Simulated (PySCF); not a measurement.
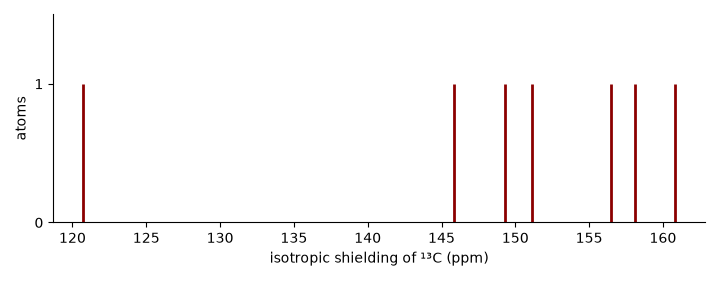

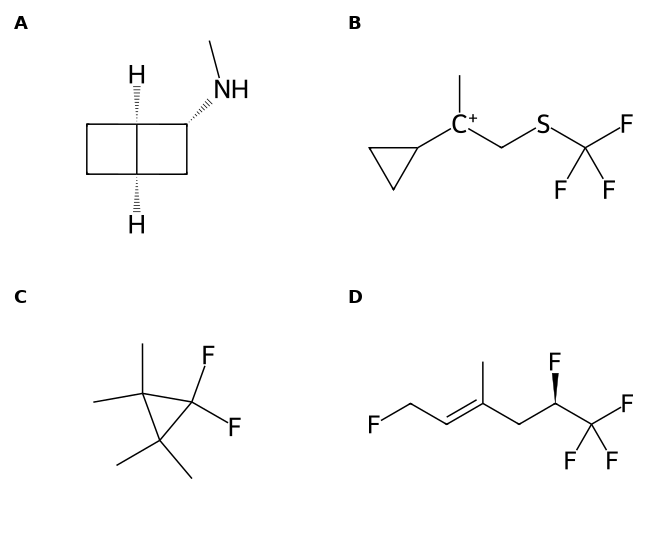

The sticks are computed shieldings of one of the molecules, for one fixed geometry (GFN2-xTB) with near-equal lines merged to their mean. Low shielding means a high chemical shift. Method: GIAO PBE0/pcSseg-1 NMR shielding, non-relativistic, gas phase (PySCF 2.14.0).

**Which molecule gives this pattern?**

A, `CN[C@@H]1C[C@H]2CC[C@H]21`. Its 7 C atoms give lines at 120.7, 145.8, 149.3, 151.1, 156.5, 158.1, 160.8 ppm.

Run times: 4 timed runs behind this (PBE0/pcSseg-1 NMR shielding; inputs of 21 atoms) needed 31 to 59 s of wall time each, on one thread (processor not recorded).
